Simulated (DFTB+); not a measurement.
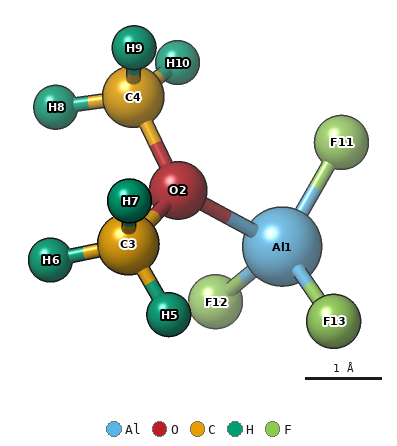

**Figure 1.** The starting structure (ball-and-stick view, seen at a tilt; atoms are numbered from 1 in the order of the input). Sticks mark near contacts. Bond lengths as drawn: Al–F 1.65 Å, Al–O 1.89 Å, C–H 1.09 Å and C–O 1.41 Å.

Geometry relaxation, with input and output: C2H6AlF3O

The run: geometry relaxation of C2H6AlF3O (Al(OMe2)F3). Method and program: GFN2-xTB, R-SCC, dispersion built in (DFTB+ 25.1).

The geometry comes from this level: GFN2-xTB.

### The input (dftb_in.hsd)
```
# GFN2-XTB geometry optimisation
Geometry = GenFormat {
  13 C
  Al O C H F
     1  1      0.219070     -0.377550     -1.746400
     2  2      0.026680     -0.050180      0.100690
     3  3     -1.115080     -0.435850      0.838920
     4  3      0.917420      0.774310      0.824580
     5  4     -1.726020     -1.053420      0.183980
     6  4     -1.686750      0.443210      1.148080
     7  4     -0.819500     -1.014090      1.719680
     8  4      0.422070      1.700960      1.127280
     9  4      1.288500      0.247040      1.708760
    10  4      1.748330      1.007280      0.161060
    11  5      1.863150     -0.391150     -1.847110
    12  5     -0.537430      0.951450     -2.365770
    13  5     -0.600440     -1.802010     -1.853750
}
Driver = GeometryOptimisation {
  Optimiser = LBFGS {}
  MaxSteps = 100
  Convergence {
    GradElem = 0.001
  }
  AppendGeometries = Yes
}
Hamiltonian = xTB {
  Method = "GFN2-xTB"
  Charge = 0
  Filling = Fermi {
    Temperature [Kelvin] = 300
  }
}
Analysis {
  PrintForces = Yes
}
Options {
  WriteResultsTag = Yes
}
ParserOptions {
  ParserVersion = 14
}
```

Run on 1 thread of Intel Xeon (Sapphire Rapids), 192 GiB of memory available, shared host.

Command:
```bash
dftb+ > output.log
```

### What the program printed
```
|  DFTB+ development version (commit: a23bfb2)

Reading input file 'dftb_in.hsd'
Parser version: 14

--------------------------------------------------------------------------------

Processed input in HSD format written to 'dftb_pin.hsd'

Starting initialization...
--------------------------------------------------------------------------------
OpenMP threads:              1
Chosen random seed:          87895090
Current stacksize:           unlimited
Mode:                        Geometry optimisation relaxation
Self consistent charges:     Yes
SCC-tolerance:                 0.100000E-04
Max. scc iterations:                    100
Shell resolved Hubbard:      Yes
Spin polarisation:           No
Nr. of up electrons:            22.000000
Nr. of down electrons:          22.000000
Periodic boundaries:         No
Electronic solver:           Relatively robust
Mixer:                       Broyden mixer
Mixing parameter:                  0.200000
Nr. of chrg. vec. in memory:            100
Max. SCC-cycles:                        100
Max. nr. of geometry steps:             100
tblite library version:      0.3.0
-> parametrization:          GFN2-xTB
-> repulsion:                Yes
-> dispersion:               Yes
-> halogen bonding:          No
-> electrostatics:           Yes
   -> isotropic:             Yes
   -> anisotropic:           Yes
   -> third-order:           Yes
Electronic temperature:              0.950045E-03 H      0.258520E-01 eV
Initial charges:             Set automatically (system chrg:   0.000E+00)
Included shells:            Al:  s, p, d
                             O:  s, p
                             C:  s, p
                             H:  s
                             F:  s, p
Extra options:
                             Mulliken analysis
                             Force calculation
Force type                   original

--------------------------------------------------------------------------------

***  Geometry step: 0

 iSCC Total electronic   Diff electronic      SCC error
    1   -0.26896981E+02    0.00000000E+00    0.17500437E+01
    2   -0.26994325E+02   -0.26896981E+02    0.16007352E+01
    3   -0.27058704E+02   -0.97344204E-01    0.10399399E+01
    4   -0.27053944E+02   -0.64378316E-01    0.56013221E+00
    5   -0.27100503E+02    0.47599570E-02    0.12696190E+00
    6   -0.27101562E+02   -0.46558733E-01    0.10524905E+00
    7   -0.27101923E+02   -0.10590522E-02    0.55155369E-01
    8   -0.27102082E+02   -0.36098635E-03    0.17482940E-01
    9   -0.27102211E+02   -0.15944584E-03    0.86689506E-02
   10   -0.27102275E+02   -0.12881127E-03    0.32520266E-02
   11   -0.27102252E+02   -0.64471043E-04    0.10778376E-02
   12   -0.27102232E+02    0.23704957E-04    0.14819435E-02
   13   -0.27102237E+02    0.19649860E-04    0.21868992E-03
   14   -0.27102238E+02   -0.51518701E-05    0.53608892E-04
   15   -0.27102238E+02   -0.11699172E-05    0.26794508E-04
   16   -0.27102238E+02    0.59135310E-08    0.44273421E-05

Total Energy:                      -26.9519481540 H         -733.3998 eV
Extrapolated to 0K:                -26.9519481540 H         -733.3998 eV
Total Mermin free energy:          -26.9519481540 H         -733.3998 eV
Force related energy:              -26.9519481540 H         -733.3998 eV

total energy  -2.6951948E+01 H       energy change -2.6951948E+01 H
gradient norm  7.2614716E-04 H/a0    max. gradient  2.7903596E-04 H/a0
step length    0.0000000E+00 a0      max. step      0.0000000E+00 a0

Geometry converged

--------------------------------------------------------------------------------
--------------------------------------------------------------------------------
SCC                                    +       0.01 ( 75.4%)       0.03 ( 88.2%)
--------------------------------------------------------------------------------
Missing                                +       0.00 ( 24.6%)       0.00 ( 11.8%)
Total                                  =       0.02 (100.0%)       0.03 (100.0%)
--------------------------------------------------------------------------------
```

### File detailed.out
```
Fermi distribution function

Geometry optimization step: 0

********************************************************************************
 iSCC Total electronic   Diff electronic      SCC error
   16   -0.27102238E+02    0.59135310E-08    0.44273421E-05
********************************************************************************

 Total charge:    -0.00000000

 Atomic gross charges (e)
 Atom           Charge
    1       0.55112612
    2      -0.13912559
    3       0.00493284
    4       0.00500717
    5       0.11042207
    6       0.06859822
    7       0.06824937
    8       0.06863960
    9       0.06830037
   10       0.11054324
   11      -0.30627658
   12      -0.30436733
   13      -0.30604949

Nr. of electrons (up):     44.00000000
Atom populations (up)
 Atom       Population
    1       2.44887388
    2       6.13912559
    3       3.99506716
    4       3.99499283
    5       0.88957793
    6       0.93140178
    7       0.93175063
    8       0.93136040
    9       0.93169963
   10       0.88945676
   11       7.30627658
   12       7.30436733
   13       7.30604949

l-shell populations (up)
 Atom Sh.   l       Population
    1   1   0       0.72678976
    1   2   1       0.53627589
    1   3   2       1.18580823
    2   1   0       1.60364112
    2   2   1       4.53548447
    3   1   0       1.02648044
    3   2   1       2.96858672
    4   1   0       1.02661053
    4   2   1       2.96838230
    5   1   0       0.88957793
    6   1   0       0.93140178
    7   1   0       0.93175063
    8   1   0       0.93136040
    9   1   0       0.93169963
   10   1   0       0.88945676
   11   1   0       1.73163683
   11   2   1       5.57463975
   12   1   0       1.73213013
   12   2   1       5.57223720
   13   1   0       1.73162301
   13   2   1       5.57442648

Orbital populations (up)
 Atom Sh.   l   m       Population  Label
    1   1   0   0       0.72678976  s
    1   2   1  -1       0.19785634  p_y
    1   2   1   0       0.14500023  p_z
    1   2   1   1       0.19341931  p_x
    1   3   2  -2       0.21347523  d_xy
    1   3   2  -1       0.19037010  d_yz
    1   3   2   0       0.20968624  d_z2
    1   3   2   1       0.28664328  d_xz
    1   3   2   2       0.28563337  d_x2-y2
    2   1   0   0       1.60364112  s
    2   2   1  -1       1.67733142  p_y
    2   2   1   0       1.46023111  p_z
    2   2   1   1       1.39792194  p_x
    3   1   0   0       1.02648044  s
    3   2   1  -1       1.06425604  p_y
    3   2   1   0       1.00778918  p_z
    3   2   1   1       0.89654150  p_x
    4   1   0   0       1.02661053  s
    4   2   1  -1       0.97913178  p_y
    4   2   1   0       1.01085910  p_z
    4   2   1   1       0.97839142  p_x
    5   1   0   0       0.88957793  s
    6   1   0   0       0.93140178  s
    7   1   0   0       0.93175063  s
    8   1   0   0       0.93136040  s
    9   1   0   0       0.93169963  s
   10   1   0   0       0.88945676  s
   11   1   0   0       1.73163683  s
   11   2   1  -1       1.87145223  p_y
   11   2   1   0       1.86774271  p_z
   11   2   1   1       1.83544481  p_x
   12   1   0   0       1.73213013  s
   12   2   1  -1       1.84445658  p_y
   12   2   1   0       1.86569671  p_z
   12   2   1   1       1.86208391  p_x
   13   1   0   0       1.73162301  s
   13   2   1  -1       1.84695896  p_y
   13   2   1   0       1.86772317  p_z
   13   2   1   1       1.85974435  p_x

Fermi level:                        -0.2883992000 H           -7.8477 eV
Band energy:                       -25.3819256573 H         -690.6773 eV
TS:                                  0.0000000000 H            0.0000 eV
Band free energy (E-TS):           -25.3819256573 H         -690.6773 eV
Extrapolated E(0K):                -25.3819256573 H         -690.6773 eV
Input / Output electrons (q):     44.0000000000     44.0000000000

Energy H0:                         -27.2197237225 H         -740.6864 eV
Energy SCC:                          0.1174852624 H            3.1969 eV
Total Electronic energy:           -27.1022384600 H         -737.4894 eV
Repulsive energy:                    0.1570321002 H            4.2731 eV
Total energy:                      -26.9519481540 H         -733.3998 eV
Extrapolated to 0:                 -26.9519481540 H         -733.3998 eV
Total Mermin free energy:          -26.9519481540 H         -733.3998 eV
Force related energy:              -26.9519481540 H         -733.3998 eV

Non-constrained calculation

SCC converged

Full geometry written in geo_end.{xyz|gen}

Total Forces
    1      0.000017213192      0.000142120899      0.000147952554
    2      0.000077085163     -0.000223357667     -0.000171833198
    3      0.000026061577     -0.000171565330      0.000131276640
    4      0.000279035959      0.000105543905      0.000027541789
    5     -0.000017921219     -0.000016215602     -0.000061950646
    6     -0.000067098020      0.000078774393      0.000114898805
    7     -0.000082461869      0.000155135603     -0.000123720940
    8      0.000056422316     -0.000013216687      0.000059924130
    9     -0.000039421568      0.000139183549     -0.000189910178
   10     -0.000247535625     -0.000040897843      0.000168653643
   11      0.000051417175     -0.000039098464     -0.000037456400
   12      0.000001078203      0.000022079198      0.000001387847
   13     -0.000053875284     -0.000138485954     -0.000066764046

Maximal derivative component:        0.279036E-03 au

Dipole moment:   -0.30642835    0.52173245    2.59670261 au
Dipole moment:   -0.77886325    1.32611172    6.60016023 Debye

Geometry converged
```

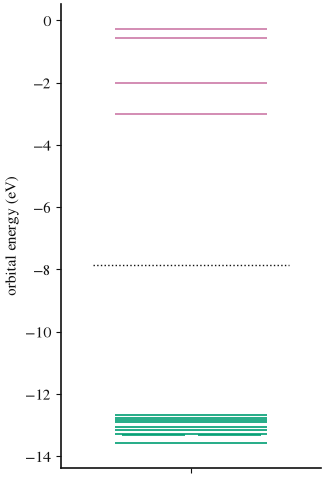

**Figure 2.** Orbital energies near the frontier; the dotted line parts filled from empty levels, and levels within 0.02 eV of each other stand side by side. Highest filled −12.68 eV, lowest empty −3.01 eV, 9.67 eV apart.

### Key numbers

```csv
quantity,value
outcome,converged
Mermin free energy,−26.951948 hartree
basis functions,39
largest force,0.016 eV/Å
HOMO,−12.68 eV
LUMO,−3.01 eV
dipole moment,6.78 D
peak memory,0.074 GiB
```

Settings chosen away from the usual ones: optimiser.

Timing: the DFTB+ run behind this (13 atoms in its input) took 0.08 s on one thread of Intel Xeon Platinum 8488C (Sapphire Rapids). The machine was shared with other jobs.
